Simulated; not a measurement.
# Run report: CsCu3, geometry relaxation (part 1 of 2)

CsCu3 (P1, 8 atoms in the cell), computed with DFT PBE, scalar-relativistic, plane waves, PAW.

The structure was made by swapping elements on the sites of another compound; it need not be a known phase. The run did not end well. It belongs to a series of runs on one base structure; here: the structure that the rattled A15 type (Pm-3n, No. 223) fell into.

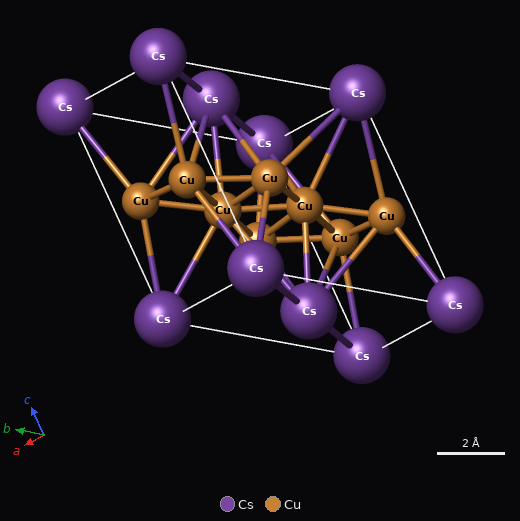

**Figure 1.** The structure as given in the input (ball-and-stick view of the cell of the calculation, seen at an oblique angle).

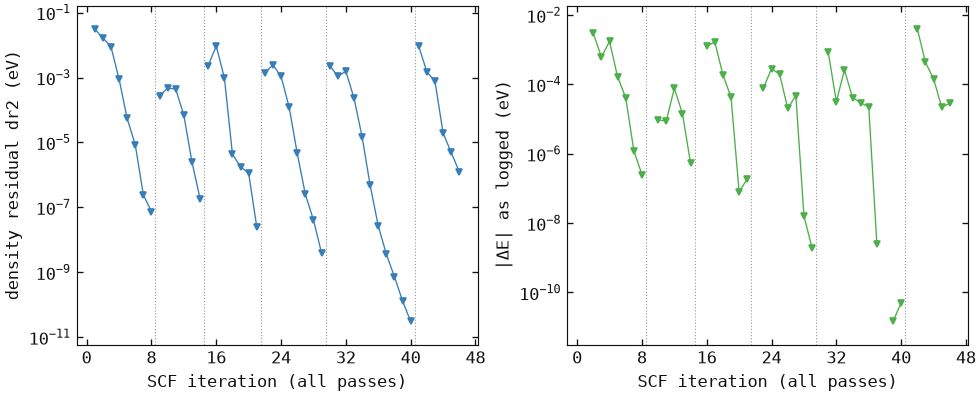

**Figure 2.** Convergence of the self-consistent field: density residual dr2 and size of the energy change against the SCF iteration. Dotted lines part the SCF passes that the log prints in full.

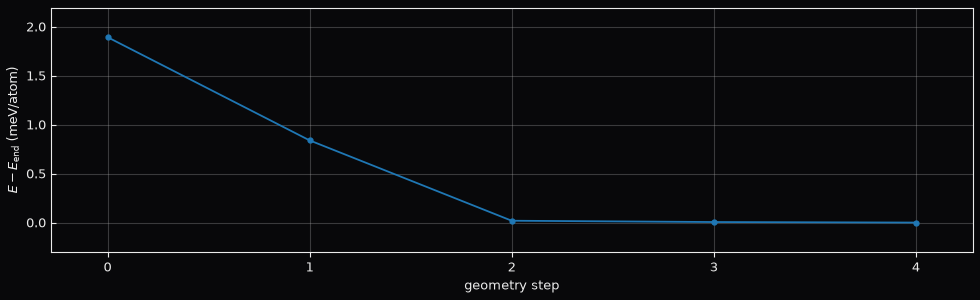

**Figure 3.** Progress of the relaxation, step by step (the first geometry is step 0 here and step 1 in the log).

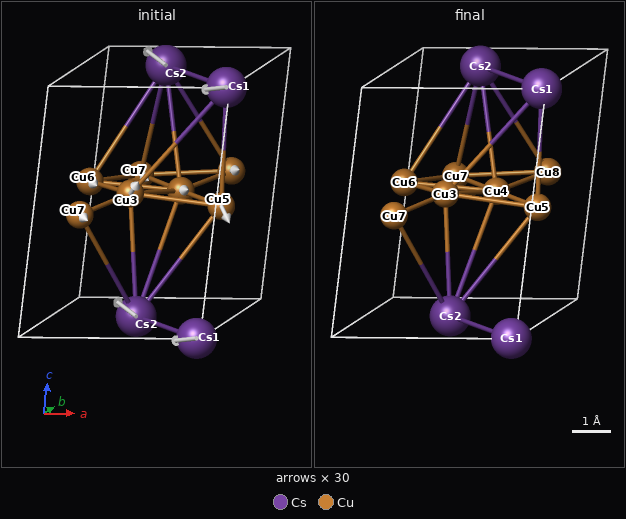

**Figure 4.** Before (left) and after (right) the relaxation, at one scale (ball-and-stick view of the cell of the calculation, seen slightly off an axis). The white arrows give the displacements (without the part carried along by the change of the cell), magnified 30 times. The run was cut off at its time limit before the relaxation converged, so the last structure is only a point on the way. After 4 geometry steps the energy has fallen by 1.9 meV per atom. The largest force component goes from 0.023 to 0.0023 eV/Å. The pressure goes from 0.08 to −0.03 GPa. The largest move relative to the cell is that of Cs1, 0.045 Å. By element the largest moves are Cs 0.045 Å, Cu 0.020 Å. The drawn cell changes as follows: a 4.887 → 4.957 Å (+1.4 %), b 6.599 → 6.535 Å (−1.0 %), c 7.074 → 7.036 Å (−0.5 %), β 85.4° → 85.2°, γ 80.6° → 80.2°; the volume changes by −0.2 %. Among the contacts that change: Cs1–Cu6 4.049 → 3.996 Å, Cs2–Cu4 4.006 → 3.962 Å, Cu3–Cu5 2.464 → 2.502 Å, Cs2–Cu7 3.623 → 3.587 Å. The space group stays P1 (No. 1). (Atoms are counted from 1 in the order of the input.)

The input that produced these results follows, with the program's output.

### Input
```yaml
crystal:
  lattice:
    - [4.8869526322, 0.0, 0.0]
    - [1.0766582094, 6.5106651535, 0.0]
    - [0.5630147253, 3.1802448456, 6.2932660934]
  atoms:
    - { symbol: Cs, position: [0.9725234243, 0.0280483133, 0.9975588131] }
    - { symbol: Cs, position: [0.4722776967, 0.5256676702, 0.0024674126] }
    - { symbol: Cu, position: [0.4262623389, 0.3122650987, 0.5254583423] }
    - { symbol: Cu, position: [0.5921578767, 0.665981099, 0.4816585657] }
    - { symbol: Cu, position: [0.926578685, 0.3370092004, 0.4749220712] }
    - { symbol: Cu, position: [0.0918884208, 0.6483640651, 0.5176504395] }
    - { symbol: Cu, position: [0.2592870386, 0.996145817, 0.4902176122] }
    - { symbol: Cu, position: [0.759024519, 0.9865187361, 0.5100667436] }
basis:
  ecutwfc: 420
kpoints:
  mp_grid: { grid: [8, 8, 6] }
hamiltonian:
  xc: pbe
scf:
  occupations: { method: gaussian, width: 0.1 }
output:
  forces: true
  stress: true
  eigenvalues: true
relax:
  adjacent_minimum: "off"
  f_tol: 0.01
  max_steps: 80
  cell: { stress_tol: 0.05 }
```

Command:
```bash
dft run input.yaml --threads 1 --pin off --max-ram 2560MiB --backend cpu --events-out ev --progress --plain --runs-dir out
```

### What the program printed
```
Engine: dft, x86_64-unknown-linux-gnu
Pseudopotentials: kind: paw
Pseudopotential: Cs, paw, valence charge 9, recommended cutoff 420 eV (normal), Cs.paw
Pseudopotential: Cu, paw, valence charge 19, recommended cutoff 420 eV (normal), Cu.paw
Functional definition: PBE
  parameter kappa = 0.804
  parameter beta = 0.06672455060314922
  exchange = pbe_x(kappa = kappa, mu = beta*pi^2/3)
  correlation = pbe_c(beta = beta)
Crystal: 8 atoms, lattice volume = 200.235 Å³
Basis set: ecut = 420 eV, 3903 PW (Γ), exchange–correlation on 72×90×96 points (8 copies of the dense FFT grid, shifted against one another)
Bands: 80, of which v1, the nominal top of the filled ones, is band 66 counted from 1 (65 counted from 0)
Symmetry: 1 space group operations
Space group: P1 (ITA 1), of the structure as read, at distance tolerance 5.9e-5 Å
k-points: 196 of 384 (time reversal used)
Non-local potential: Cs, projectors of the file, l = 0: 3, l = 1: 2, l = 2: 2, l = 3: 2
Non-local potential: Cu, projectors of the file, l = 0: 3, l = 1: 2, l = 2: 3, l = 3: 1
PAW form: soft (Blöchl's): semilocal exchange-correlation on the pseudo side does not see the compensation charge
PAW one-centre angular grid: Cs, 194 points (default); XC on 64 Gauss nodes
PAW one-centre angular grid: Cu, 590 points (default); XC on 64 Gauss nodes
Initial density: superposition of atomic densities (neutral atoms: chi_scale 0, normalization atom), corrected by the library's trained network
Initial wavefunctions: pseudopotential atomic-orbital guess
Functional: x = pbe(κ = 0.804, μ = 0.2195149727645171), c = pbe(β = 0.06672455060314922)
SCF iter   1: F=—  HF=-51090.952767 eV  |F-HF|=—  |Δ(HF+E_count)|=         —  Δρ=2.30e-3  dr2=3.11e-2  ethr=1.77e-3  ⟨swp⟩=6.5  Hψ=61608  notcnv=0  defer=271
preconditioner: auto → LDOS  [metal: Δε(μ)=0.005 eV  Ē_g=7.997 eV  σ=0.100 eV  W_gap=0.03  n_scr=52 (ndim 8)  ℏωp=24.1 eV  f_vac=0.153  D(μ)=3.45/eV (n_scr^D=16)  β→1.0]
SCF iter   2: F=—  HF=-51090.949809 eV  |F-HF|=—  |Δ(HF+E_count)|=   2.96e-3  Δρ=3.64e-3  dr2=1.66e-2  ethr=2.35e-5  ⟨swp⟩=2.1  Hψ=24526  notcnv=0  defer=364
SCF iter   3: F=—  HF=-51090.949191 eV  |F-HF|=—  |Δ(HF+E_count)|=   6.18e-4  Δρ=2.77e-3  dr2=8.95e-3  ethr=1.25e-5  ⟨swp⟩=2.0  Hψ=20939  notcnv=0  defer=364
SCF iter   4: F=—  HF=-51090.947457 eV  |F-HF|=—  |Δ(HF+E_count)|=   1.73e-3  Δρ=8.81e-4  dr2=9.05e-4  ethr=6.78e-6  ⟨swp⟩=2.0  Hψ=18258  notcnv=0  defer=364
SCF iter   5: F=—  HF=-51090.947292 eV  |F-HF|=—  |Δ(HF+E_count)|=   1.65e-4  Δρ=2.13e-4  dr2=5.53e-5  ethr=6.85e-7  ⟨swp⟩=2.0  Hψ=20064  notcnv=0  defer=364
SCF iter   6: F=—  HF=-51090.947251 eV  |F-HF|=—  |Δ(HF+E_count)|=   4.15e-5  Δρ=8.34e-5  dr2=8.58e-6  ethr=4.19e-8  ⟨swp⟩=2.0  Hψ=20900  notcnv=0  defer=364
SCF iter   7: F=—  HF=-51090.947250 eV  |F-HF|=—  |Δ(HF+E_count)|=   1.23e-6  Δρ=1.16e-5  dr2=2.44e-7  ethr=6.50e-9  ⟨swp⟩=2.0  Hψ=20899  notcnv=0  defer=364
SCF iter   8: F=-51090.947250 eV  HF=-51090.947250 eV  |F-HF|=5.77e-8  |Δ(HF+E_count)|=   2.51e-7  Δρ=7.36e-6  dr2=7.44e-8  ethr=7.58e-11  ⟨swp⟩=9.9  Hψ=67566  notcnv=0
SCF 1 converged in 8 iterations: F = -51090.947250 eV  dr2 = 7.44e-8
  greatest PAW one-centre occupation: 1.000 electrons in one spin orbital (limit 2), on the Cu atom at site 4 (counted from 0), in its partial waves of l = 0
relax step   1: F+E_penalty+E_count = -51090.94724993 eV  Δ(F+E_penalty+E_count) = +0.000e0 eV  max|allowed force component| = 2.280e-2 eV/Å  Δτ_max = 0.0000 Å  P = +0.083 GPa  Ω = 200.235 Å³  (8 SCF iters, dr2 threshold 1.00e-7 eV, accepted)
Crystal: 8 atoms, lattice volume = 199.985 Å³
Basis set: ecut = 420 eV, 3895 PW (Γ), exchange–correlation on 72×90×96 points (8 copies of the dense FFT grid, shifted against one another)
Initial density: handed on by an earlier stage of this run
Initial wavefunctions: those handed on with the density
iter 1 solved again at ethr=3.42e-7 eV; its pass at ethr=3.10e-3 eV (dr2=4.51e-4 eV) is discarded
SCF iter   1: F=—  HF=-51090.955792 eV  |F-HF|=—  |Δ(HF+E_count)|=         —  Δρ=4.67e-4  dr2=2.76e-4  ethr=3.42e-7  ⟨swp⟩=3.0  Hψ=69742  notcnv=0
preconditioner: auto → LDOS  [metal: Δε(μ)=0.001 eV  Ē_g=7.950 eV  σ=0.100 eV  W_gap=0.01  n_scr=52 (ndim 8)  ℏωp=24.1 eV  f_vac=0.154  D(μ)=3.13/eV (n_scr^D=16)  β→1.0]
SCF iter   2: F=—  HF=-51090.955782 eV  |F-HF|=—  |Δ(HF+E_count)|=   9.56e-6  Δρ=6.30e-4  dr2=4.72e-4  ethr=2.09e-7  ⟨swp⟩=2.1  Hψ=27292  notcnv=0
SCF iter   3: F=—  HF=-51090.955773 eV  |F-HF|=—  |Δ(HF+E_count)|=   8.69e-6  Δρ=6.10e-4  dr2=4.39e-4  ethr=2.09e-7  ⟨swp⟩=2.0  Hψ=28595  notcnv=0
SCF iter   4: F=—  HF=-51090.955696 eV  |F-HF|=—  |Δ(HF+E_count)|=   7.75e-5  Δρ=2.45e-4  dr2=6.86e-5  ethr=2.09e-7  ⟨swp⟩=2.0  Hψ=19523  notcnv=0
SCF iter   5: F=—  HF=-51090.955682 eV  |F-HF|=—  |Δ(HF+E_count)|=   1.44e-5  Δρ=4.73e-5  dr2=2.52e-6  ethr=5.20e-8  ⟨swp⟩=2.0  Hψ=20688  notcnv=0
SCF iter   6: F=-51090.955681 eV  HF=-51090.955681 eV  |F-HF|=2.29e-7  |Δ(HF+E_count)|=   5.41e-7  Δρ=1.24e-5  dr2=1.86e-7  ethr=6.06e-10  ⟨swp⟩=5.6  Hψ=59341  notcnv=0
SCF 2 converged in 6 iterations: F = -51090.955681 eV  dr2 = 1.86e-7
relax step   2: F+E_penalty+E_count = -51090.95568083 eV  Δ(F+E_penalty+E_count) = -8.431e-3 eV  max|allowed force component| = 1.509e-2 eV/Å  Δτ_max = 0.0029 Å  P = +0.042 GPa  Ω = 199.985 Å³  energy of the carried Pulay correction = +6.221e-5 eV  (6 SCF iters, dr2 threshold 8.00e-7 eV, accepted)
Crystal: 8 atoms, lattice volume = 199.279 Å³
iter 1 solved again at ethr=1.76e-6 eV; its pass at ethr=3.10e-3 eV (dr2=2.32e-3 eV) is discarded
SCF iter   1: F=—  HF=-51090.962850 eV  |F-HF|=—  |Δ(HF+E_count)|=         —  Δρ=1.26e-3  dr2=2.32e-3  ethr=1.76e-6  ⟨swp⟩=2.0  Hψ=78739  notcnv=0
preconditioner: auto → LDOS  [metal: Δε(μ)=0.009 eV  Ē_g=7.960 eV  σ=0.100 eV  W_gap=0.05  n_scr=52 (ndim 8)  ℏωp=24.1 eV  f_vac=0.152  D(μ)=2.62/eV (n_scr^D=8)  β→1.0]
SCF iter   2: F=—  HF=-51090.964128 eV  |F-HF|=—  |Δ(HF+E_count)|=   1.28e-3  Δρ=2.83e-3  dr2=9.30e-3  ethr=1.76e-6  ⟨swp⟩=2.0  Hψ=28517  notcnv=0  recentre
SCF iter   3: F=—  HF=-51090.962478 eV  |F-HF|=—  |Δ(HF+E_count)|=   1.65e-3  Δρ=8.40e-4  dr2=9.93e-4  ethr=1.76e-6  ⟨swp⟩=2.0  Hψ=28194  notcnv=0
SCF iter   4: F=—  HF=-51090.962288 eV  |F-HF|=—  |Δ(HF+E_count)|=   1.90e-4  Δρ=5.25e-5  dr2=4.36e-6  ethr=7.53e-7  ⟨swp⟩=2.0  Hψ=20723  notcnv=0
SCF iter   5: F=—  HF=-51090.962245 eV  |F-HF|=—  |Δ(HF+E_count)|=   4.24e-5  Δρ=3.77e-5  dr2=1.78e-6  ethr=6.06e-10  ⟨swp⟩=7.5  Hψ=73238  notcnv=0
SCF iter   6: F=—  HF=-51090.962245 eV  |F-HF|=—  |Δ(HF+E_count)|=   7.88e-8  Δρ=3.03e-5  dr2=1.13e-6  ethr=6.06e-10  ⟨swp⟩=5.0  Hψ=57516  notcnv=0
SCF iter   7: F=-51090.962245 eV  HF=-51090.962245 eV  |F-HF|=1.69e-8  |Δ(HF+E_count)|=   1.90e-7  Δρ=3.85e-6  dr2=2.49e-8  ethr=6.06e-10  ⟨swp⟩=4.2  Hψ=49825  notcnv=0
SCF 3 converged in 7 iterations: F = -51090.962245 eV  dr2 = 2.49e-8
relax step   3: F+E_penalty+E_count = -51090.96224528 eV  Δ(F+E_penalty+E_count) = -6.564e-3 eV  max|allowed force component| = 4.992e-3 eV/Å  Δτ_max = 0.0056 Å  P = +0.077 GPa  Ω = 199.279 Å³  energy of the carried Pulay correction = +2.381e-4 eV  (7 SCF iters, dr2 threshold 8.00e-7 eV, accepted)
Crystal: 8 atoms, lattice volume = 199.589 Å³
Basis set: ecut = 420 eV, 3901 PW (Γ), exchange–correlation on 72×90×96 points (8 copies of the dense FFT grid, shifted against one another)
iter 1 solved again at ethr=1.04e-6 eV; its pass at ethr=3.10e-3 eV (dr2=1.37e-3 eV) is discarded
SCF iter   1: F=—  HF=-51090.962977 eV  |F-HF|=—  |Δ(HF+E_count)|=         —  Δρ=9.85e-4  dr2=1.41e-3  ethr=1.04e-6  ⟨swp⟩=2.1  Hψ=61142  notcnv=0
preconditioner: auto → LDOS  [metal: Δε(μ)=0.004 eV  Ē_g=7.968 eV  σ=0.100 eV  W_gap=0.02  n_scr=52 (ndim 8)  ℏωp=24.1 eV  f_vac=0.153  D(μ)=2.67/eV (n_scr^D=8)  β→1.0]
SCF iter   2: F=—  HF=-51090.962899 eV  |F-HF|=—  |Δ(HF+E_count)|=   7.82e-5  Δρ=1.42e-3  dr2=2.45e-3  ethr=1.04e-6  ⟨swp⟩=2.0  Hψ=27466  notcnv=0
SCF iter   3: F=—  HF=-51090.962614 eV  |F-HF|=—  |Δ(HF+E_count)|=   2.85e-4  Δρ=9.56e-4  dr2=1.08e-3  ethr=1.04e-6  ⟨swp⟩=2.0  Hψ=27373  notcnv=0
SCF iter   4: F=—  HF=-51090.962418 eV  |F-HF|=—  |Δ(HF+E_count)|=   1.95e-4  Δρ=3.18e-4  dr2=1.22e-4  ethr=8.19e-7  ⟨swp⟩=2.3  Hψ=19402  notcnv=0
SCF iter   5: F=—  HF=-51090.962398 eV  |F-HF|=—  |Δ(HF+E_count)|=   2.03e-5  Δρ=6.20e-5  dr2=4.56e-6  ethr=9.21e-8  ⟨swp⟩=2.0  Hψ=20368  notcnv=0
SCF iter   6: F=—  HF=-51090.962351 eV  |F-HF|=—  |Δ(HF+E_count)|=   4.75e-5  Δρ=1.41e-5  dr2=2.50e-7  ethr=3.45e-9  ⟨swp⟩=2.0  Hψ=21849  notcnv=0
SCF iter   7: F=—  HF=-51090.962351 eV  |F-HF|=—  |Δ(HF+E_count)|=   1.61e-8  Δρ=5.19e-6  dr2=4.10e-8  ethr=1.89e-10  ⟨swp⟩=2.0  Hψ=22222  notcnv=0
SCF iter   8: F=-51090.962351 eV  HF=-51090.962351 eV  |F-HF|=2.90e-9  |Δ(HF+E_count)|=   1.92e-9  Δρ=1.51e-6  dr2=3.93e-9  ethr=2.72e-11  ⟨swp⟩=4.0  Hψ=45911  notcnv=0
SCF 4 converged in 8 iterations: F = -51090.962351 eV  dr2 = 3.93e-9
relax step   4: F+E_penalty+E_count = -51090.96235054 eV  Δ(F+E_penalty+E_count) = -1.053e-4 eV  max|allowed force component| = 1.450e-3 eV/Å  Δτ_max = 0.0161 Å  P = +0.012 GPa  Ω = 199.589 Å³  energy of the carried Pulay correction = +1.609e-4 eV  (8 SCF iters, dr2 threshold 3.58e-8 eV, accepted)
Crystal: 8 atoms, lattice volume = 199.794 Å³
Basis set: ecut = 420 eV, 3905 PW (Γ), exchange–correlation on 72×90×96 points (8 copies of the dense FFT grid, shifted against one another)
iter 1 solved again at ethr=1.73e-6 eV; its pass at ethr=3.10e-3 eV (dr2=2.28e-3 eV) is discarded
```

Timing: the PBE cell relaxation behind this (8 atoms in its input) was stopped at its time limit after 12 min of wall time on one thread of AMD EPYC 9R45 (Zen 5), with a peak memory of 2.1 GiB. The host was shared, so the time is rough. The program was a development build.
